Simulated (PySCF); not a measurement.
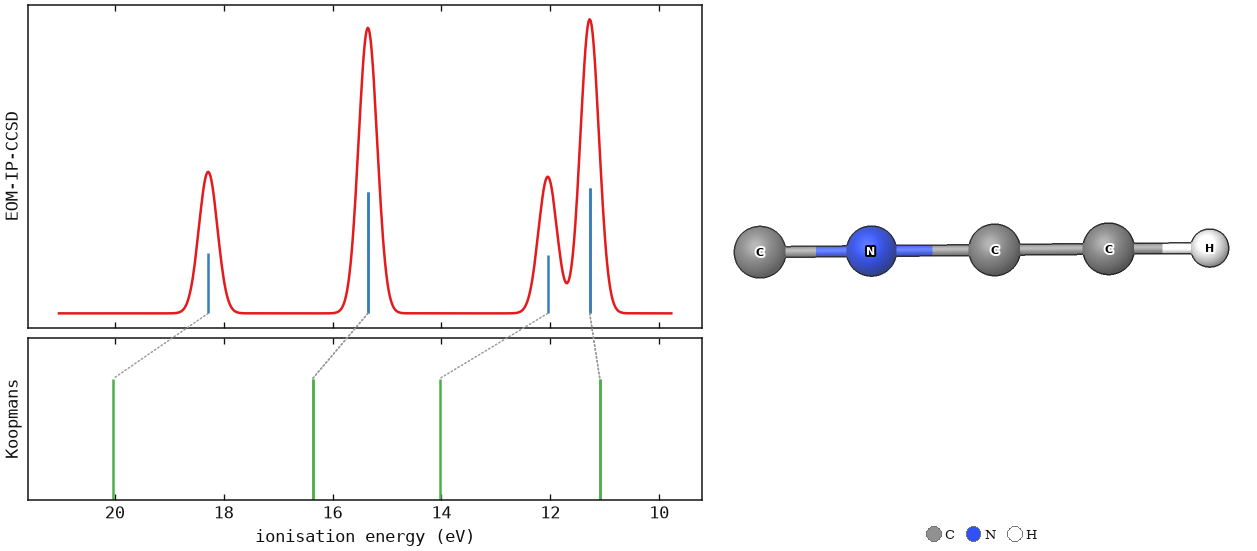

Valence photoelectron lines of C₃HN (isoyanoacetylene), SMILES [C-]#[N+]C#C: vertical EOM-IP-CCSD/aug-cc-pVDZ (frozen core, PySCF 2.14.0, at a PBE0-D3(BJ)/def2-SVP geometry (no frequency check); 6 lines, one for each of the 6 highest orbitals, so a line of a deeper orbital can be missing among them) above, Hartree-Fock orbital energies with the sign turned below, non-relativistic; dotted lines join each line to its leading orbital. Stick heights are one-hole weights (summed over degenerate lines), not cross-sections; Gaussian width 0.40 eV.

Question: Do correlation and relaxation change the order of the lines?

Answer: Not among these holes, which come in the order of the orbitals, HOMO, HOMO−1, HOMO−2, HOMO−3, HOMO−4, HOMO−5.

Question: List the lines.

Answer:
| hole | EOM-IP-CCSD (eV) | Koopmans (eV) | one-hole weight |
| --- | --- | --- | --- |
| HOMO | 11.28 | 11.09 | 0.96 |
| HOMO-1 | 11.28 | 11.09 | 0.96 |
| HOMO-2 | 12.05 | 14.03 | 0.90 |
| HOMO-3 | 15.35 | 16.37 | 0.94 |
| HOMO-4 | 15.35 | 16.37 | 0.94 |
| HOMO-5 | 18.29 | 20.03 | 0.93 |

Caveats: small basis, so the lines can lie some tenths of an eV too low.

Time and hardware: the PySCF run behind this (5 atoms in its input) took 4.6 min of wall time on one thread (processor not recorded).
